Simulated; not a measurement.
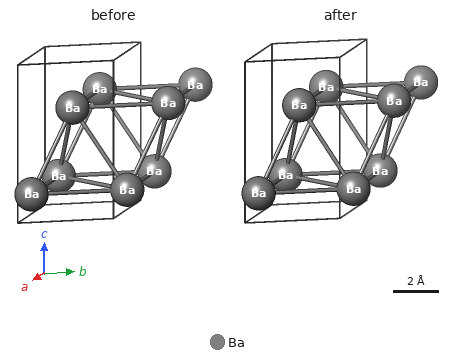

The structure of solid Ba (built on the hcp type) before (left) and after (right) a relaxation, at one scale.

A ball-and-stick model of the cell of the calculation, repeated 2 × 2 × 1 with one cell outlined, seen slightly off an axis.

Case: volume 63.506 Å^3/atom.

Method: DFT HSE06, scalar-relativistic, plane waves, PAW. Settings: plane-wave cutoff 600 eV; k-point mesh 6 × 6 × 4; occupations gaussian; smearing width 0.05 eV; no spin polarisation; cell relaxed at fixed volume; force threshold 0.01 eV/Å; at most 40 steps.

Summarise the run.

No atom moves by more than 0.005 Å relative to the cell. The drawn cell changes at constant volume: a = b 4.478 → 4.437 Å (−0.9 %), c 7.314 → 7.450 Å (+1.9 %). Some distances before and after: Ba–Ba 4.479 → 4.521 Å, Ba–Ba 4.478 → 4.437 Å. The space group stays P6_3/mmc (No. 194). Over 2 accepted moves (3 points after the start) the energy falls by 4.5 meV per cell of the calculation. All forces vanish by symmetry, so only the cell relaxes. The pressure goes from 0.41 to 0.41 GPa. At 1 point the geometry stayed and the basis and grid were re-selected for the new cell (energy shift of less than 0.05 meV per cell of the calculation at most each time).

Cost: the HSE06 fixed-volume relaxation behind this (2 atoms in its input) took 2.2 min of wall time on 4 threads of AMD EPYC 9R45 (Zen 5). Command: `dft run input.yaml --threads 4 --pin off --max-ram 8192MiB --backend cpu --events-out ev --progress --plain --runs-dir out`. The host was shared, and the program was a development build.
